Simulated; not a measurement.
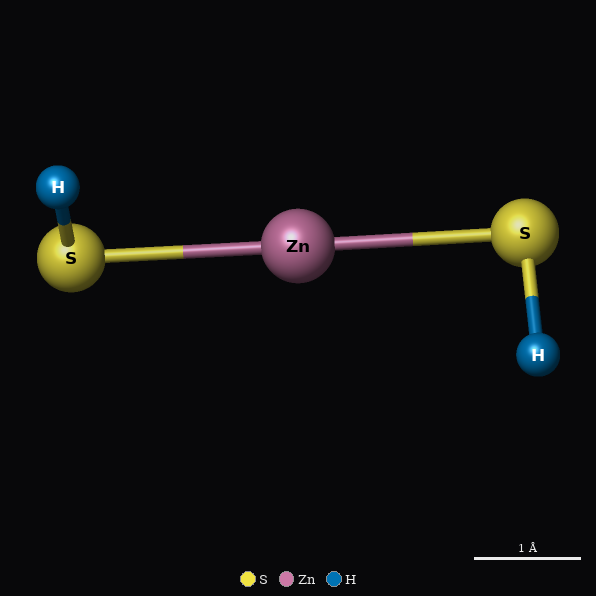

Starting geometry of the run.

The calculation was set up as follows.

```yaml
crystal:
  periodic: [false, false, false]
  atoms:
    - {symbol: S, position_ang: [-0.726536, 0.314488, -2.049692]}
    - {symbol: Zn, position_ang: [0.128793, 0.321847, -0.064535]}
    - {symbol: S, position_ang: [0.997994, 0.368617, 1.914046]}
    - {symbol: H, position_ang: [-1.883162, -0.220608, -1.619994]}
    - {symbol: H, position_ang: [1.532812, -0.857945, 1.778875]}
basis:
  gaussian: {orbitals: "6-31G*"}
hamiltonian: {xc: {name: r2SCAN}, dispersion: rvv10}
md: {timestep: 1 fs, n_steps: 30, ensemble: nve, temperature: 500, initial_velocities: maxwell_boltzmann, seed: 804}
```

Command:

```sh
dft run in.yaml --threads 2 --pin off --events-out ev --progress --plain --max-ram 32768MiB --backend cpu
```

Result (its end):

```
mean field -70110.07632289 eV, -2576.4977825495 hartree, gradient 1.2e-5 eV, S^2 0.000000; 1 other end points of the search recorded, 0 dependent functions left out
the calculation of the forces begins
reference -70110.07633403 eV, -2576.4977829591 hartree; 32, 32 occupied and 46, 46 virtual orbitals, 898 factors
md step    30: t =    30.00 fs  T =   405.6 K  F+E_penalty+E_count = -70110.07632289 eV  E_kin = 0.157270 eV  conserved = -70109.91905302 eV  (27 SCF iters)
Total energy: -70110.07633403 eV, -2576.4977829591 hartree
Atom 0 at    -0.729804     0.193306    -1.987885 Å, force    -0.223660     0.019199    -0.405679 eV/Å
Atom 1 at     0.145515     0.445570    -0.091900 Å, force     0.237014    -0.372018     0.838734 eV/Å
Atom 2 at     0.970981     0.250874     1.907196 Å, force    -0.176141     0.263899    -0.387308 eV/Å
Atom 3 at    -1.842419    -0.472880    -1.585999 Å, force     0.165776     0.114253     0.050005 eV/Å
Atom 4 at     1.370586    -1.031370     1.771875 Å, force    -0.002989    -0.025332    -0.095752 eV/Å
Dipole moment:    -0.102817    -0.165116    -0.010964 e Å
```

Self-consistency was reached.

The calculation behind this (5 atoms in its input) took 3.4 min of wall time on 2 threads (processor not recorded). The program was a development build.
